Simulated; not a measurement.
**Geometry relaxation of SiH₂O₂F (charge −1) (part 1 of 2)**

System: SiH₂O₂F, charge −1.
Method: wB97X-V/def2-SVP, RKS.

The geometry comes from this level: PBE0-D4/def2-TZVP. Figures and captions count atoms from 1; the log counts them from 0 in places.

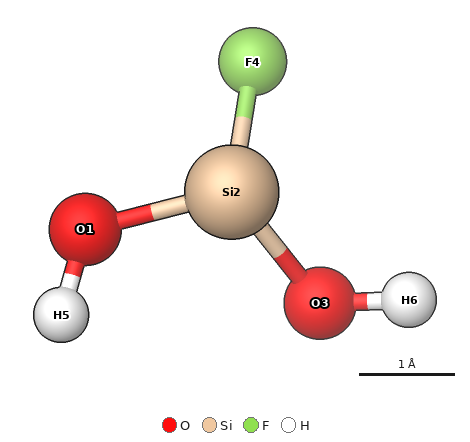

Figure 1. The starting structure (ball-and-stick view, seen on its broad side; atoms are numbered from 1 in the order of the input). Bond lengths as drawn: F–Si 1.59 Å, H–O 0.96 Å and O–Si 1.63 to 1.64 Å.

**Results in brief**

```csv
quantity,value
outcome,converged
total energy,−540.701157 hartree
basis functions,70
largest force,0.006 eV/Å
SCF solution under orbital rotations,stable
hardware,"1 thread of AMD EPYC (Zen 5), 32 GiB of memory available, shared host"
wall time,74 s
peak memory,0.2 GiB
```

**The input**
```yaml
crystal:
  periodic: [false, false, false]
  atoms:
    - {symbol: O, position_ang: [-0.887300, 1.032000, -0.626300]}
    - {symbol: Si, position_ang: [0.382900, 0.026200, -0.446500]}
    - {symbol: O, position_ang: [0.346300, -0.560700, 1.083400]}
    - {symbol: F, position_ang: [0.159400, -1.133900, -1.516300]}
    - {symbol: H, position_ang: [-1.051600, 1.658800, 0.081100]}
    - {symbol: H, position_ang: [1.092300, -1.086600, 1.378500]}
basis:
  gaussian: {orbitals: def2-SVP}
total_charge: -1
hamiltonian: {xc: {name: wB97X-V}}
relax: {}
```

Command:
```bash
dft run molecule.yaml --threads 1 --pin off --max-ram 3480MiB --events-out events.jsonl --progress --plain --runs-dir runs
```

**The program's output**
```
The last accepted step is kept in runs//last_step.txt (removed where the run ends without a failure and the disk answers)
Functional definition: wB97X-V
  name "wB97X-V"
  parameter omega = 0.3/bohr
  parameter cx = 0.167
  parameter cx1 = 0.603
  parameter cx2 = 1.194
  parameter css0 = 0.556
  parameter css1 = -0.257
  parameter cos0 = 1.219
  parameter cos1 = -1.850
  parameter b = 6.0
  parameter c = 0.01
  exchange = spin_sum(e_x_unif_sr(omega)*poly(b97_u_x, 1 - cx, cx1, cx2)) + cx*exact_x_sr(omega) + exact_x_lr(omega)
  correlation = spin_sum(e_c_pw_same_spin*poly(b97_u_same, css0, css1))
      + integral(e_c_pw_opposite_spin*poly(b97_u_opposite, cos0, cos1)) + vv10(b, c)
698 factors; integrals over basis functions are off by at most 3.7e-4 eV
219 factors; integrals over basis functions are off by at most 5.4e-7 eV
mean field evaluation 1: about -14710.0443 eV, gradient 3.1e1 eV
mean field evaluation 2: about -14710.5370 eV, gradient 2.9e1 eV
mean field evaluation 4: about -14711.9396 eV, gradient 8.8e-1 eV
mean field evaluation 8: about -14711.9483 eV, gradient 2.2e-2 eV
mean field evaluation 16: about -14711.9483 eV, gradient 7.6e-5 eV
mean field -14711.94831467 eV, -540.6541284473 hartree, gradient 7.6e-5 eV, S^2 0.000000; 0 other end points of the search recorded, 0 dependent functions left out
the calculation of the forces begins
reference -14711.94831318 eV, -540.6541283925 hartree; 21, 21 occupied and 49, 49 virtual orbitals, 698 factors
relax step   1: F+E_penalty+E_count = -14711.94831467 eV  Δ(F+E_penalty+E_count) = +0.000e0 eV  max|allowed force component| = 6.652e0 eV/Å  Δτ_max = 0.0000 Å  (26 SCF iters, accepted)
these checks for a lower state are left out or cut short: starts, cluster_reference, orbital_swaps, neighbouring_geometries, increment
698 factors; integrals over basis functions are off by at most 3.3e-4 eV
219 factors; integrals over basis functions are off by at most 5.1e-7 eV
mean field -14712.88848142 eV, -540.6886789382 hartree, gradient 5.3e-5 eV, S^2 0.000000; 0 other end points of the search recorded, 0 dependent functions left out
[... from here on the field's lines of each further geometry are left out, up to the last ...]
relax step   2: F+E_penalty+E_count = -14712.88848142 eV  Δ(F+E_penalty+E_count) = -9.402e-1 eV  max|allowed force component| = 2.487e0 eV/Å  Δτ_max = 0.1878 Å  (32 SCF iters, accepted)
relax step   3: F+E_penalty+E_count = -14713.05041499 eV  Δ(F+E_penalty+E_count) = -1.619e-1 eV  max|allowed force component| = 3.943e-1 eV/Å  Δτ_max = 0.0571 Å  (31 SCF iters, accepted)
relax step   4: F+E_penalty+E_count = -14713.07734668 eV  Δ(F+E_penalty+E_count) = -2.693e-2 eV  max|allowed force component| = 3.228e-1 eV/Å  Δτ_max = 0.0672 Å  (30 SCF iters, accepted)
relax step   5: F+E_penalty+E_count = -14713.08890159 eV  Δ(F+E_penalty+E_count) = -1.155e-2 eV  max|allowed force component| = 5.640e-1 eV/Å  Δτ_max = 0.0764 Å  (28 SCF iters, accepted)
relax step   6: F+E_penalty+E_count = -14713.09587043 eV  Δ(F+E_penalty+E_count) = -6.969e-3 eV  max|allowed force component| = 2.965e-1 eV/Å  Δτ_max = 0.0303 Å  (27 SCF iters, accepted)
relax step   7: F+E_penalty+E_count = -14713.09948958 eV  Δ(F+E_penalty+E_count) = -3.619e-3 eV  max|allowed force component| = 8.634e-2 eV/Å  Δτ_max = 0.0380 Å  (28 SCF iters, accepted)
relax step   8: F+E_penalty+E_count = -14713.10475543 eV  Δ(F+E_penalty+E_count) = -5.266e-3 eV  max|allowed force component| = 4.708e-1 eV/Å  Δτ_max = 0.0891 Å  (31 SCF iters, accepted)
relax step   9: F+E_penalty+E_count = -14713.09623090 eV  Δ(F+E_penalty+E_count) = +8.525e-3 eV  max|allowed force component| = 1.716e0 eV/Å  Δτ_max = 0.1297 Å  (31 SCF iters, rejected (line search))
relax step  10: F+E_penalty+E_count = -14713.11806663 eV  Δ(F+E_penalty+E_count) = -1.331e-2 eV  max|allowed force component| = 4.926e-1 eV/Å  Δτ_max = 0.0648 Å  (29 SCF iters, accepted)
relax step  11: F+E_penalty+E_count = -14713.13881667 eV  Δ(F+E_penalty+E_count) = -2.075e-2 eV  max|allowed force component| = 8.724e-1 eV/Å  Δτ_max = 0.0975 Å  (30 SCF iters, accepted)
relax step  12: F+E_penalty+E_count = -14713.13650704 eV  Δ(F+E_penalty+E_count) = +2.310e-3 eV  max|allowed force component| = 9.473e-1 eV/Å  Δτ_max = 0.1347 Å  (31 SCF iters, rejected (line search))
relax step  13: F+E_penalty+E_count = -14713.16541306 eV  Δ(F+E_penalty+E_count) = -2.660e-2 eV  max|allowed force component| = 3.803e-1 eV/Å  Δτ_max = 0.0658 Å  (29 SCF iters, accepted)
relax step  14: F+E_penalty+E_count = -14713.18456752 eV  Δ(F+E_penalty+E_count) = -1.915e-2 eV  max|allowed force component| = 3.338e-1 eV/Å  Δτ_max = 0.0749 Å  (29 SCF iters, accepted)
relax step  15: F+E_penalty+E_count = -14713.19799216 eV  Δ(F+E_penalty+E_count) = -1.342e-2 eV  max|allowed force component| = 7.663e-1 eV/Å  Δτ_max = 0.1077 Å  (28 SCF iters, accepted)
relax step  16: F+E_penalty+E_count = -14713.20599546 eV  Δ(F+E_penalty+E_count) = -8.003e-3 eV  max|allowed force component| = 6.451e-1 eV/Å  Δτ_max = 0.1298 Å  (30 SCF iters, accepted)
relax step  17: F+E_penalty+E_count = -14713.21632185 eV  Δ(F+E_penalty+E_count) = -1.033e-2 eV  max|allowed force component| = 3.180e-1 eV/Å  Δτ_max = 0.0703 Å  (29 SCF iters, accepted)
relax step  18: F+E_penalty+E_count = -14713.22031505 eV  Δ(F+E_penalty+E_count) = -3.993e-3 eV  max|allowed force component| = 2.812e-1 eV/Å  Δτ_max = 0.0810 Å  (29 SCF iters, accepted)
relax step  19: F+E_penalty+E_count = -14713.22275791 eV  Δ(F+E_penalty+E_count) = -2.443e-3 eV  max|allowed force component| = 7.684e-2 eV/Å  Δτ_max = 0.0212 Å  (26 SCF iters, accepted)
relax step  20: F+E_penalty+E_count = -14713.22431188 eV  Δ(F+E_penalty+E_count) = -1.554e-3 eV  max|allowed force component| = 5.687e-2 eV/Å  Δτ_max = 0.0442 Å  (26 SCF iters, accepted)
relax step  21: F+E_penalty+E_count = -14713.22489591 eV  Δ(F+E_penalty+E_count) = -5.840e-4 eV  max|allowed force component| = 2.728e-1 eV/Å  Δτ_max = 0.0848 Å  (26 SCF iters, accepted)
relax step  22: F+E_penalty+E_count = -14713.22598214 eV  Δ(F+E_penalty+E_count) = -1.086e-3 eV  max|allowed force component| = 5.995e-2 eV/Å  Δτ_max = 0.0033 Å  (27 SCF iters, accepted)
relax step  23: F+E_penalty+E_count = -14713.22634113 eV  Δ(F+E_penalty+E_count) = -3.590e-4 eV  max|allowed force component| = 2.263e-2 eV/Å  Δτ_max = 0.0266 Å  (26 SCF iters, accepted)
relax step  24: F+E_penalty+E_count = -14713.22641630 eV  Δ(F+E_penalty+E_count) = -7.516e-5 eV  max|allowed force component| = 1.882e-1 eV/Å  Δτ_max = 0.0662 Å  (26 SCF iters, accepted)
relax step  25: F+E_penalty+E_count = -14713.22684505 eV  Δ(F+E_penalty+E_count) = -4.288e-4 eV  max|allowed force component| = 5.212e-2 eV/Å  Δτ_max = 0.0070 Å  (28 SCF iters, accepted)
relax step  26: F+E_penalty+E_count = -14713.22704644 eV  Δ(F+E_penalty+E_count) = -2.014e-4 eV  max|allowed force component| = 1.084e-2 eV/Å  Δτ_max = 0.0164 Å  (27 SCF iters, accepted)
relax step  27: F+E_penalty+E_count = -14713.22730531 eV  Δ(F+E_penalty+E_count) = -2.589e-4 eV  max|allowed force component| = 9.479e-2 eV/Å  Δτ_max = 0.0537 Å  (26 SCF iters, accepted)
relax step  28: F+E_penalty+E_count = -14713.22747689 eV  Δ(F+E_penalty+E_count) = -1.716e-4 eV  max|allowed force component| = 3.477e-2 eV/Å  Δτ_max = 0.0078 Å  (27 SCF iters, accepted)
relax step  29: F+E_penalty+E_count = -14713.22766160 eV  Δ(F+E_penalty+E_count) = -1.847e-4 eV  max|allowed force component| = 3.703e-2 eV/Å  Δτ_max = 0.0200 Å  (26 SCF iters, accepted)
relax step  30: F+E_penalty+E_count = -14713.22774507 eV  Δ(F+E_penalty+E_count) = -8.347e-5 eV  max|allowed force component| = 4.866e-2 eV/Å  Δτ_max = 0.0170 Å  (26 SCF iters, accepted)
relax step  31: F+E_penalty+E_count = -14713.22782023 eV  Δ(F+E_penalty+E_count) = -7.516e-5 eV  max|allowed force component| = 3.142e-2 eV/Å  Δτ_max = 0.0097 Å  (27 SCF iters, accepted)
relax step  32: F+E_penalty+E_count = -14713.22792907 eV  Δ(F+E_penalty+E_count) = -1.088e-4 eV  max|allowed force component| = 2.755e-2 eV/Å  Δτ_max = 0.0239 Å  (26 SCF iters, accepted)
relax step  33: F+E_penalty+E_count = -14713.22793388 eV  Δ(F+E_penalty+E_count) = -4.812e-6 eV  max|allowed force component| = 6.413e-2 eV/Å  Δτ_max = 0.0225 Å  (26 SCF iters, accepted)
relax step  34: F+E_penalty+E_count = -14713.22798504 eV  Δ(F+E_penalty+E_count) = -5.117e-5 eV  max|allowed force component| = 3.019e-2 eV/Å  Δτ_max = 0.0049 Å  (28 SCF iters, accepted)
relax step  35: F+E_penalty+E_count = -14713.22800073 eV  Δ(F+E_penalty+E_count) = -1.569e-5 eV  max|allowed force component| = 1.007e-2 eV/Å  Δτ_max = 0.0023 Å  (20 SCF iters, accepted)
relax step  36: F+E_penalty+E_count = -14713.22801203 eV  Δ(F+E_penalty+E_count) = -1.130e-5 eV  max|allowed force component| = 2.461e-3 eV/Å  Δτ_max = 0.0067 Å  (27 SCF iters, accepted)
the calculation of the forces begins
reference -14713.22801567 eV, -540.7011565917 hartree; 21, 21 occupied and 49, 49 virtual orbitals, 698 factors
relax step  37: F+E_penalty+E_count = -14713.22801704 eV  Δ(F+E_penalty+E_count) = -5.010e-6 eV  max|allowed force component| = 4.150e-3 eV/Å  Δτ_max = 0.0105 Å  (27 SCF iters, accepted)
698 factors; integrals over basis functions are off by at most 3.7e-4 eV
219 factors; integrals over basis functions are off by at most 5.0e-7 eV
mean field evaluation 224: about -14711.1569 eV, gradient 3.3e1 eV
```

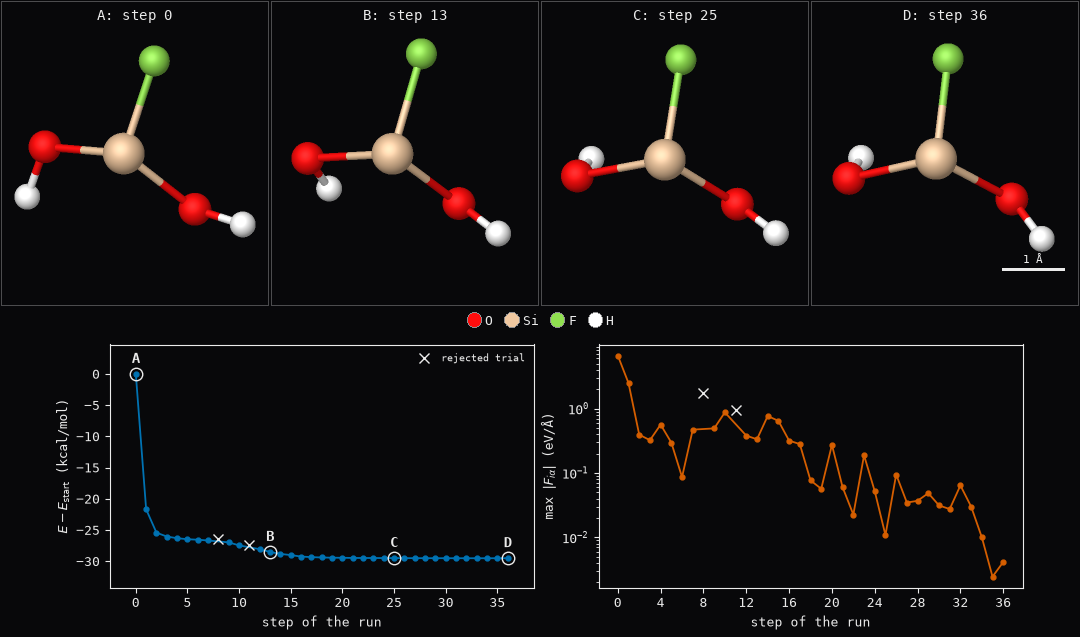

Figure 2. Frames of the relaxation (ball-and-stick view, seen at a tilt) above the curves, on which the letters mark them (the first geometry is step 0 here and step 1 in the log).

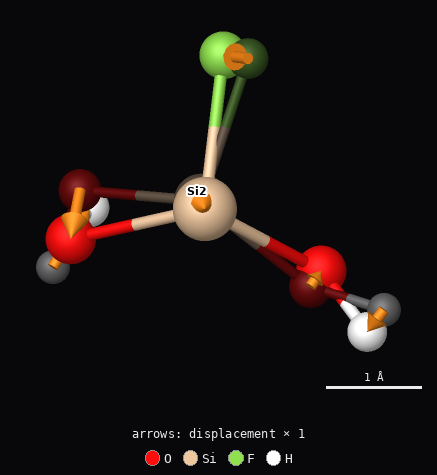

Figure 3. Start (faint) and end (solid) with the displacements as orange arrows, at true length (ball-and-stick view, seen at a tilt). The two geometries are laid on each other by the best rigid fit. After 36 geometry steps the energy has fallen by 29.5 kcal/mol. Largest force component: 6.7 eV/Å at the start, 0.0042 eV/Å at the end. The line search rejected the trial steps at points 8, 11 (counted from 0) and went back. The atom that moves furthest after the best rigid fit is H5 (0.75 Å). Largest moves by element: H 0.75 Å, O 0.62 Å, F 0.51 Å, Si 0.31 Å. Distances before and after: Si2–O3 1.639 → 1.758 Å, Si2–F4 1.594 → 1.706 Å, O1–Si2 1.630 → 1.741 Å, O1–H5 0.959 → 0.969 Å. Among the angles that change: O3–Si2–F4 111.3° → 95.2°, Si2–O3–H6 117.8° → 105.1°, Si2–O1–H5 117.1° → 106.4°. (Atoms are counted from 1 in the order of the input.)

```
mean field -14713.22801704 eV, -540.7011566422 hartree, gradient 2.6e-5 eV, S^2 0.000000; 1 other end points of the search recorded, 0 dependent functions left out
the calculation of the forces begins
reference -14713.22801567 eV, -540.7011565917 hartree; 21, 21 occupied and 49, 49 virtual orbitals, 698 factors
Total energy: -14713.22801567 eV, -540.7011565917 hartree
Atom 0 at    -0.468486     1.357346    -0.458429 Å, force    -0.002864    -0.004150     0.002921 eV/Å
Atom 1 at     0.671454     0.042479    -0.514768 Å, force     0.003930     0.001059    -0.001239 eV/Å
Atom 2 at     0.318724    -0.693569     1.041935 Å, force     0.000710     0.000619     0.001342 eV/Å
Atom 3 at    -0.326111    -1.009948    -1.412992 Å, force    -0.000904    -0.000393     0.000655 eV/Å
Atom 4 at    -1.318873     0.971835    -0.200714 Å, force     0.002049     0.002210    -0.001124 eV/Å
Atom 5 at     1.165292    -0.732343     1.498869 Å, force    -0.002921     0.000655    -0.002555 eV/Å
Dipole moment:    -0.212179    -0.125287     0.316906 e Å
```

**Trajectory as extended XYZ (Å, eV, eV/Å), 37 frames, from step=1 to step=37**
```
6
Properties=species:S:1:pos:R:3:forces:R:3 step=1 energy=-14711.94831
O    -0.8873    1.0320   -0.6263   -3.3456   0.6660  -0.2389
Si    0.3829    0.0262   -0.4465    6.6519   3.2702  -0.7853
O     0.3463   -0.5607    1.0834   -1.9678  -1.5121   2.7771
F     0.1594   -1.1339   -1.5163   -1.7682  -2.6023  -1.5585
H    -1.0516    1.6588    0.0811    0.2103  -0.0107   0.1952
H     1.0923   -1.0866    1.3785    0.2193   0.1889  -0.3896
6
Properties=species:S:1:pos:R:3:forces:R:3 step=2 energy=-14712.88848
O    -0.8898    0.9774   -0.6015   -1.5694   0.6075  -0.2407
Si    0.5448    0.1046   -0.5007    2.4875   1.0653  -0.5421
O     0.3106   -0.5375    1.0428   -0.8024  -0.7314   1.5187
F     0.0889   -1.1415   -1.4836   -0.5615  -0.9994  -0.6360
H    -1.0479    1.5995    0.1135    0.2262  -0.0681   0.0990
H     1.0355   -1.0667    1.3833    0.2197   0.1262  -0.1988
6
Properties=species:S:1:pos:R:3:forces:R:3 step=3 energy=-14713.05041
O    -0.9078    0.9850   -0.6063   -0.3282   0.1594  -0.2551
Si    0.5895    0.1171   -0.5223    0.2357   0.0466   0.1532
O     0.2724   -0.5798    1.0466   -0.0243  -0.2313   0.3943
F     0.0683   -1.1516   -1.5064   -0.0262  -0.1428  -0.1679
H    -1.0308    1.5885    0.1320    0.1891  -0.0527   0.1139
H     1.0505   -1.0234    1.4103   -0.0461   0.2208  -0.2385
6
Properties=species:S:1:pos:R:3:forces:R:3 step=4 energy=-14713.07735
O    -0.9128    1.0065   -0.6217    0.0050  -0.0494  -0.0585
Si    0.5778    0.0977   -0.5130   -0.0912  -0.1172   0.1102
O     0.2412   -0.6274    1.0573    0.2515  -0.1404   0.0898
F     0.0654   -1.1552   -1.5455    0.0289   0.1494   0.1222
H    -1.0050    1.5774    0.1498    0.1287  -0.0943   0.0191
H     1.0753   -0.9632    1.4271   -0.3228   0.2519  -0.2827
6
Properties=species:S:1:pos:R:3:forces:R:3 step=5 energy=-14713.08890
O    -0.9017    1.0056   -0.6245    0.0808   0.1122   0.0479
Si    0.5818    0.0842   -0.5124   -0.3282  -0.2133   0.0188
O     0.2046   -0.6517    1.0434    0.5640  -0.0872   0.1265
F     0.0549   -1.1499   -1.5615    0.1122   0.1602   0.1067
H    -0.9670    1.5347    0.1821    0.0427  -0.1204  -0.0920
H     1.0693   -0.8870    1.4268   -0.4715   0.1484  -0.2079
6
Properties=species:S:1:pos:R:3:forces:R:3 step=6 energy=-14713.09587
O    -0.8902    1.0207   -0.6337    0.0103   0.0549   0.1079
Si    0.5706    0.0711   -0.5103   -0.0053  -0.0471  -0.0412
O     0.2008   -0.6650    1.0427    0.2745  -0.0476   0.0821
F     0.0515   -1.1475   -1.5712    0.0082   0.0512   0.0677
H    -0.9597    1.5135    0.1952    0.0087  -0.0889  -0.0876
H     1.0689   -0.8571    1.4312   -0.2965   0.0775  -0.1289
6
Properties=species:S:1:pos:R:3:forces:R:3 step=7 energy=-14713.09949
O    -0.8736    1.0299   -0.6363   -0.0100   0.0863   0.0754
Si    0.5757    0.0652   -0.5187    0.0503   0.0218  -0.0414
O     0.1964   -0.6608    1.0333   -0.0022   0.0004   0.0259
F     0.0428   -1.1475   -1.5719   -0.0158  -0.0353  -0.0125
H    -0.9558    1.4810    0.2143   -0.0125  -0.0715  -0.0604
H     1.0565   -0.8320    1.4332   -0.0098  -0.0016   0.0130
```
